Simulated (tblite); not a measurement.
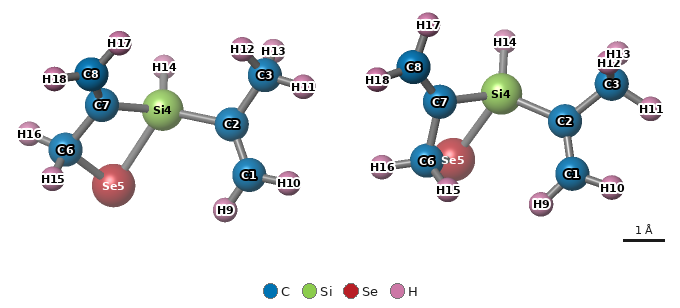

Two geometries of C6H10SeSi, drawn at one scale. One is the start of a relaxation, the other its converged end. A ball-and-stick model, seen face on.

The calculation used GFN2-xTB geometry optimisation, gas phase in tblite 0.8.0. 

**Which of the two is the end point?**

The left one is the relaxed one. After 104 geometry steps the energy has fallen by 52.1 kJ/mol. The largest move after the best rigid fit is that of H15, 1.38 Å. Largest moves by element: H 1.38 Å, Se 0.70 Å, C 0.62 Å, Si 0.40 Å. Near-neighbour distances that change, for instance: C2–Si4 1.827 → 1.887 Å, Si4–Se5 2.264 → 2.313 Å, Se5–C6 1.940 → 1.988 Å, C3–H11 1.135 → 1.088 Å. Among the angles between lasting bonds that change: C1–C2–C3 116.4° → 122.5°, H11–C3–H13 103.2° → 108.8°, Se5–C6–C7 96.1° → 101.7°. Among other motions, torsion angles change about C6–C7 by about 40°, Si4–C7 by about 40°, Se5–C6 by about 30°. The run took 0.76 s on 1 thread of Arm Neoverse V2 (shared host).
